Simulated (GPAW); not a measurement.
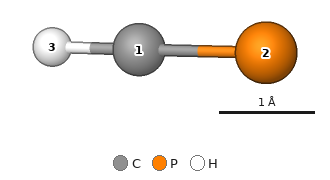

*The structure as given in the input (ball-and-stick view, seen at a tilt; atoms are numbered from 1 in the order of the input).*

Bond lengths as drawn: C–H 1.06 Å and C–P 1.55 Å.

**Run report: CHP, calculation of the molecule and its ions (part 1 of 3)**

CHP (methylidynephosphane), SMILES C#P, computed with AM05/dzp, scalar-relativistic datasets (GPAW 26.7.0).

The run did not end well. The geometry comes from this level: GFN2-xTB.

Input file (calc.py):
```python
from ase import Atoms
from gpaw import GPAW, setup_paths
from gpaw.atom.configurations import parameters
from gpaw.atom.generator import Generator

# Set up the molecule
atoms = Atoms('CPH',
    positions=[[ -0.137100,   0.059840,  -0.066440],
               [  1.149220,  -0.512680,   0.574210],
               [ -1.012120,   0.452840,  -0.507770]])
atoms.set_cell([13.0, 13.0, 13.0])
atoms.center()

# No datasets are shipped for this functional: make them
for symbol in ['C', 'H', 'P']:
    Generator(symbol, xcname='AM05', scalarrel=True, nofiles=True, txt=None).run(**parameters[symbol])
setup_paths.insert(0, '.')

energies = {}
for name, charge, unpaired in [('neutral', 0, 0), ('oxidised', 1, 1), ('reduced', -1, 1)]:
    atoms.set_initial_magnetic_moments([unpaired / len(atoms)] * len(atoms))
    calc = GPAW(mode='lcao',
                maxiter=150,
                occupations={'name': 'fermi-dirac', 'width': 0.0, 'fixmagmom': unpaired > 0},
                symmetry='off',
                charge=charge,
                basis='dzp',
                xc='AM05',
                h=0.2,
                poissonsolver={'name': 'MomentCorrectionPoissonSolver', 'poissonsolver': 'fast', 'moment_corrections': 4},
                txt='-')
    atoms.calc = calc
    energies[name] = atoms.get_potential_energy()
    print(f'{name:10} {energies[name]:12.5f} eV')

ip = energies['oxidised'] - energies['neutral']
print(f'Vertical IP = {ip:.3f} eV')
ea = energies['neutral'] - energies['reduced']
print(f'Vertical EA             {ea:.3f} eV')
```

Run as:
```bash
python calc.py > calc.log
```

The program's output:
```
__  _  _
 | _ |_)|_||  |
 |__||  | ||/\| - 26.7.0

units:  Angstrom and eV
cores:  1
OpenMP: False

Versions:
  Python: 3.12.14
  ASE:    3.29.0
  Numpy:  2.5.5
  Scipy:  1.18.1
  Libxc:  7.0.0

        _gpaw.cpython-312-aarch64-linux-gnu.so

Input parameters:
  mode=LCAO(),
  basis={'default': 'dzp'},
  charge=0.0,
  h=0.2,
  maxiter=150,
  occupations=Occupations(name='fermi-dirac', width=0.0, fixmagmom=False),
  poissonsolver=PoissonSolver(name='MomentCorrectionPoissonSolver', poissonsolver='fast', moment_corrections=4),
  symmetry=Symmetry(point_group=False, time_reversal=False),
  xc=XC(name='AM05')
         .-------------------------------.
        /|                               |
       / |                               |
      /  |                               |
     /   |                               |
    /    |                               |
   /     |                               |
  /      |                               |
 *       |                               |
 |       |                               |
 |       |                               |
 |       |                               |
 |       |         H C P                 |
 |       |                               |
 |       |                               |
 |       |                               |
 |       .-------------------------------.
 |      /                               /
 |     /                               /
 |    /                               /
 |   /                               /
 |  /                               /
 | /                               /
 |/                               /
 *-------------------------------*

Atoms  # Å, Bohr magnetons
|   | symbol |        x |        y |        z |    initial magnetic moments |
|---|--------|----------|----------|----------|-----------------------------|
| 0 |      C | 6.294350 | 6.589760 | 6.400340 | ( 0.0000,  0.0000,  0.0000) |
| 1 |      P | 7.580670 | 6.017240 | 7.040990 | ( 0.0000,  0.0000,  0.0000) |
| 2 |      H | 5.419330 | 6.982760 | 5.959010 | ( 0.0000,  0.0000,  0.0000) |

Unit cell  # Å
| periodic |         x |         y |         z |   lengths |    angles |
|----------|-----------|-----------|-----------|-----------|-----------|
|       no | 13.000000 |  0.000000 |  0.000000 | 13.000000 | 90.000000 |
|       no |  0.000000 | 13.000000 |  0.000000 | 13.000000 | 90.000000 |
|       no |  0.000000 |  0.000000 | 13.000000 | 13.000000 | 90.000000 |

Number of symmetries: 1
Symmetry operations  # r_c * U_cc + t_c -> r_c
|   | kind |            matrix            |
|---|------|------------------------------|
| 0 |  E   |  1, 0, 0,  0, 1, 0,  0, 0, 1 |

BZ-sampling:
  Number of BZ points: 1
  Number of IBZ points: 1

  Monkhorst-Pack size: [1, 1, 1]
  Monkhorst-Pack shift: [0, 0, 0]

K-points  # in reciprocal-cell coordinates
|   |                                coordinates |     weight |
|---|--------------------------------------------|------------|
| 0 | (  0.00000000,   0.00000000,   0.00000000) | 1.00000000 |

basis functions: 31
Spin-components: 1 (collinear spins)
Bands:           9
Projectors:      13
Spin-degeneracy: 2
Datatype:        <class 'float'>

  Storage: CPU
  Wave functions: 2_232 bytes (2_232 per core)

Parallelization:
  kpt:    1
  domain: 1
  band:   1

Density:
  Valence electrons: 10.0
  Components: 1
  Grid points: [64 64 64]
  Charge: 0.0  # |e|

Potential:
  Grid points: [64 64 64]

species:
  C:
    name:    Carbon
    Z:       6.0
    valence: 4
    core:    2
    charge:  0.0  # [|e|]
    file:    C.AM05
    compensation charges:
      type: gauss
      rc: 0.20  # [Å]
      lmax: 2
    cutoffs:
      filter: 1.14  # [Å]
      core: 1.14  # [Å]
    projectors
    | kind |    occ | energy [eV] | rcut [Å] |
    |------|--------|-------------|----------|
    |   2s |  2.000 |     -13.603 |    0.635 |
    |   2p |  2.000 |      -5.213 |    0.635 |
    |    s |        |      13.608 |    0.635 |
    |    p |        |      21.998 |    0.635 |
    |    d |        |       0.000 |    0.635 |

    LCAO basis set for C:
      Name: dzp
      File: C.dzp.basis.gz
      Number of radial functions: 5
      Number of spherical harmonics: 13
        l=0, rc=5.5469 Bohr: 2s-sz confined orbital
        l=1, rc=6.6719 Bohr: 2p-sz confined orbital
        l=0, rc=3.0312 Bohr: 2s-dz split-valence wave
        l=1, rc=3.7500 Bohr: 2p-dz split-valence wave
        l=2, rc=6.6719 Bohr: d-type Gaussian polarization
      Number of RI-basis functions 0

  P:
    name:    Phosphorus
    Z:       15.0
    valence: 5
    core:    10
    charge:  0.0  # [|e|]
    file:    P.AM05
    compensation charges:
      type: gauss
      rc: 0.30  # [Å]
      lmax: 2
    cutoffs:
      filter: 1.69  # [Å]
      core: 1.81  # [Å]
    projectors
    | kind |    occ | energy [eV] | rcut [Å] |
    |------|--------|-------------|----------|
    |   3s |  2.000 |     -13.869 |    0.953 |
    |   3p |  3.000 |      -5.453 |    0.953 |
    |    s |        |      13.342 |    0.953 |
    |    p |        |      21.758 |    0.953 |
    |    d |        |       0.000 |    0.953 |

    LCAO basis set for P:
      Name: dzp
      File: P.dzp.basis.gz
      Number of radial functions: 5
      Number of spherical harmonics: 13
        l=0, rc=6.0938 Bohr: 3s-sz confined orbital
        l=1, rc=7.7031 Bohr: 3p-sz confined orbital
        l=0, rc=3.4375 Bohr: 3s-dz split-valence wave
        l=1, rc=4.4688 Bohr: 3p-dz split-valence wave
        l=2, rc=7.7031 Bohr: d-type Gaussian polarization
      Number of RI-basis functions 0

  H:
    name:    Hydrogen
    Z:       1.0
    valence: 1
    core:    0
    charge:  0.0  # [|e|]
    file:    H.AM05
    compensation charges:
      type: gauss
      rc: 0.15  # [Å]
      lmax: 2
    cutoffs:
      filter: 0.85  # [Å]
      core: 0.53  # [Å]
    projectors
    | kind |    occ | energy [eV] | rcut [Å] |
    |------|--------|-------------|----------|
    |   1s |  1.000 |      -6.332 |    0.476 |
    |    s |        |      20.879 |    0.476 |
    |    p |        |       0.000 |    0.476 |

    LCAO basis set for H:
      Name: dzp
      File: H.dzp.basis.gz
      Number of radial functions: 3
      Number of spherical harmonics: 5
        l=0, rc=6.4219 Bohr: 1s-sz confined orbital
        l=0, rc=3.6094 Bohr: 1s-dz split-valence wave
        l=1, rc=6.4219 Bohr: p-type Gaussian polarization
      Number of RI-basis functions 0

Reference energy: -10308.740400  # eV

eigensolver:
  <gpaw.new.lcao.eigensolver.LCAOEigensolver object at 0xf13e64726fc0>
density mixing:
  MSR1-Mixer
  Pratt-step length: 0.05
  Maximum mixing coefficient: 0.75
  Old densities: 10
  SVD Regularization: 0.005
  Good broyden scale: 1.0
  Trust region scale: 1.0
  Backstep threshold: 4.0
  History deletion threshold: 6.0
  Fourier metric: weight=20.0, sigma=0.015

occupation numbers:
  # Zero width

FastPoissonSolver using
    Stencil: 6*3+1=19 point O(h^6) finite-difference Laplacian
    FFT axes: []
    FST axes: [np.int64(0), np.int64(1), np.int64(2)]

    1 moment corrections:
      [center] range(0, 4)
xc functional:
  name: AM05 with 2 nearest neighbor stencil
interpolation: tri-quintic # 5. degree polynomial

         .-------------------------------.
        /|                               |
       / |                               |
      /  |                               |
     /   |                               |
    /    |                               |
   /     |                               |
  /      |                               |
 *       |                               |
 |       |                               |
 |       |                               |
 |       |                               |
 |       |         H C P                 |
 |       |                               |
 |       |                               |
 |       |                               |
 |       .-------------------------------.
 |      /                               /
 |     /                               /
 |    /                               /
 |   /                               /
 |  /                               /
 | /                               /
 |/                               /
 *-------------------------------*

Atoms  # Å, Bohr magnetons
|   | symbol |        x |        y |        z |    initial magnetic moments |
|---|--------|----------|----------|----------|-----------------------------|
| 0 |      C | 6.294350 | 6.589760 | 6.400340 | ( 0.0000,  0.0000,  0.0000) |
| 1 |      P | 7.580670 | 6.017240 | 7.040990 | ( 0.0000,  0.0000,  0.0000) |
| 2 |      H | 5.419330 | 6.982760 | 5.959010 | ( 0.0000,  0.0000,  0.0000) |

Unit cell  # Å
| periodic |         x |         y |         z |   lengths |    angles |
|----------|-----------|-----------|-----------|-----------|-----------|
|       no | 13.000000 |  0.000000 |  0.000000 | 13.000000 | 90.000000 |
|       no |  0.000000 | 13.000000 |  0.000000 | 13.000000 | 90.000000 |
|       no |  0.000000 |  0.000000 | 13.000000 | 13.000000 | 90.000000 |

Number of symmetries: 1
Symmetry operations  # r_c * U_cc + t_c -> r_c
|   | kind |            matrix            |
|---|------|------------------------------|
| 0 |  E   |  1, 0, 0,  0, 1, 0,  0, 0, 1 |

BZ-sampling:
  Number of BZ points: 1
  Number of IBZ points: 1

  Monkhorst-Pack size: [1, 1, 1]
  Monkhorst-Pack shift: [0, 0, 0]

K-points  # in reciprocal-cell coordinates
|   |                                coordinates |     weight |
|---|--------------------------------------------|------------|
| 0 | (  0.00000000,   0.00000000,   0.00000000) | 1.00000000 |

basis functions: 31
Spin-components: 1 (collinear spins)
Bands:           9
Projectors:      13
Spin-degeneracy: 2
Datatype:        <class 'float'>

  Storage: CPU
  Wave functions: 2_232 bytes (2_232 per core)

Parallelization:
  kpt:    1
  domain: 1
  band:   1

Density:
  Valence electrons: 10.0
  Components: 1
  Grid points: [64 64 64]
  Charge: 0.0  # |e|

Potential:
  Grid points: [64 64 64]

species:
  C:
    name:    Carbon
    Z:       6.0
    valence: 4
    core:    2
    charge:  0.0  # [|e|]
    file:    C.AM05
    compensation charges:
      type: gauss
      rc: 0.20  # [Å]
      lmax: 2
    cutoffs:
      filter: 1.14  # [Å]
      core: 1.14  # [Å]
    projectors
    | kind |    occ | energy [eV] | rcut [Å] |
    |------|--------|-------------|----------|
    |   2s |  2.000 |     -13.603 |    0.635 |
    |   2p |  2.000 |      -5.213 |    0.635 |
    |    s |        |      13.608 |    0.635 |
    |    p |        |      21.998 |    0.635 |
    |    d |        |       0.000 |    0.635 |

    LCAO basis set for C:
      Name: dzp
      File: C.dzp.basis.gz
      Number of radial functions: 5
      Number of spherical harmonics: 13
        l=0, rc=5.5469 Bohr: 2s-sz confined orbital
        l=1, rc=6.6719 Bohr: 2p-sz confined orbital
        l=0, rc=3.0312 Bohr: 2s-dz split-valence wave
        l=1, rc=3.7500 Bohr: 2p-dz split-valence wave
        l=2, rc=6.6719 Bohr: d-type Gaussian polarization
      Number of RI-basis functions 0

  P:
    name:    Phosphorus
    Z:       15.0
    valence: 5
    core:    10
    charge:  0.0  # [|e|]
    file:    P.AM05
    compensation charges:
      type: gauss
      rc: 0.30  # [Å]
      lmax: 2
    cutoffs:
      filter: 1.69  # [Å]
      core: 1.81  # [Å]
    projectors
    | kind |    occ | energy [eV] | rcut [Å] |
    |------|--------|-------------|----------|
    |   3s |  2.000 |     -13.869 |    0.953 |
    |   3p |  3.000 |      -5.453 |    0.953 |
    |    s |        |      13.342 |    0.953 |
    |    p |        |      21.758 |    0.953 |
    |    d |        |       0.000 |    0.953 |

    LCAO basis set for P:
      Name: dzp
      File: P.dzp.basis.gz
      Number of radial functions: 5
      Number of spherical harmonics: 13
        l=0, rc=6.0938 Bohr: 3s-sz confined orbital
        l=1, rc=7.7031 Bohr: 3p-sz confined orbital
        l=0, rc=3.4375 Bohr: 3s-dz split-valence wave
        l=1, rc=4.4688 Bohr: 3p-dz split-valence wave
        l=2, rc=7.7031 Bohr: d-type Gaussian polarization
      Number of RI-basis functions 0

  H:
    name:    Hydrogen
    Z:       1.0
    valence: 1
    core:    0
    charge:  0.0  # [|e|]
    file:    H.AM05
    compensation charges:
      type: gauss
      rc: 0.15  # [Å]
      lmax: 2
    cutoffs:
      filter: 0.85  # [Å]
      core: 0.53  # [Å]
    projectors
    | kind |    occ | energy [eV] | rcut [Å] |
    |------|--------|-------------|----------|
    |   1s |  1.000 |      -6.332 |    0.476 |
    |    s |        |      20.879 |    0.476 |
    |    p |        |       0.000 |    0.476 |

    LCAO basis set for H:
      Name: dzp
      File: H.dzp.basis.gz
      Number of radial functions: 3
      Number of spherical harmonics: 5
        l=0, rc=6.4219 Bohr: 1s-sz confined orbital
        l=0, rc=3.6094 Bohr: 1s-dz split-valence wave
        l=1, rc=6.4219 Bohr: p-type Gaussian polarization
      Number of RI-basis functions 0

Reference energy: -10308.740400  # eV

eigensolver:
  <gpaw.new.lcao.eigensolver.LCAOEigensolver object at 0xf13e645b2c60>
density mixing:
  MSR1-Mixer
  Pratt-step length: 0.05
  Maximum mixing coefficient: 0.75
  Old densities: 10
  SVD Regularization: 0.005
  Good broyden scale: 1.0
  Trust region scale: 1.0
  Backstep threshold: 4.0
  History deletion threshold: 6.0
  Fourier metric: weight=20.0, sigma=0.015

occupation numbers:
  # Zero width

FastPoissonSolver using
    Stencil: 6*3+1=19 point O(h^6) finite-difference Laplacian
    FFT axes: []
    FST axes: [np.int64(0), np.int64(1), np.int64(2)]

    1 moment corrections:
      [center] range(0, 4)
xc functional:
  name: AM05 with 2 nearest neighbor stencil
interpolation: tri-quintic # 5. degree polynomial

Initialization done in: 10.979 s

convergence criteria:
- Maximum [total energy] change in last 3 cyles: 0.0005 eV / valence electron
- Maximum integral of absolute [dens]ity change: 0.0001 electrons / valence electron
- Maximum integral of absolute [eigenst]ate change: 4e-08 eV^2 / valence electron
maximum number of iterations: 150
```

The GPAW run behind this (3 atoms in its input) lasted 6.3 min of wall time on one thread of Arm Neoverse V1. The host was shared, so the time is rough.
